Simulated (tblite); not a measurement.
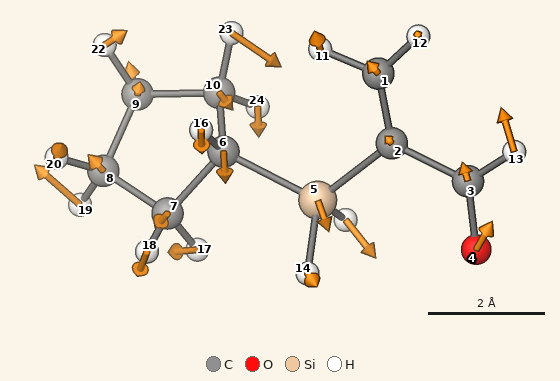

This is a relaxation of C$_{8}$H$_{14}$OSi. The starting structure is drawn; orange arrows show the displacements, magnified 3 times. The two geometries are superimposed by the best rigid fit.

The picture is a ball-and-stick view, seen at a tilt.

Level of theory: tblite 0.8.0, GFN2-xTB geometry optimisation, gas phase. 

> Which element moves most?

Hydrogen: up to 0.39 Å, against 0.22 Å for oxygen.

> What happened in the run?

The largest move after the best rigid fit is that of an H atom, 0.39 Å. By element the largest moves are H 0.39 Å, O 0.22 Å, C 0.22 Å, Si 0.20 Å. Some distances before and after: C–Si 1.821 → 1.898 Å, C–Si 1.839 → 1.902 Å, C–O 1.269 → 1.206 Å, C–C 1.293 → 1.332 Å. Among the angles between lasting bonds that change: Si–C–C 106.1° → 112.9°, C–C–Si 121.6° → 128.4°, C–C–O 116.9° → 122.8°. The energy falls by 17.6 kcal/mol in 96 geometry steps.

Cost: the GFN2-xTB geometry optimisation behind this (24 atoms in its input) took 1.1 s (wall time) on one thread of Intel Xeon Platinum 8488C, with a peak memory of 0.18 GiB. The host was shared, so the time is rough.
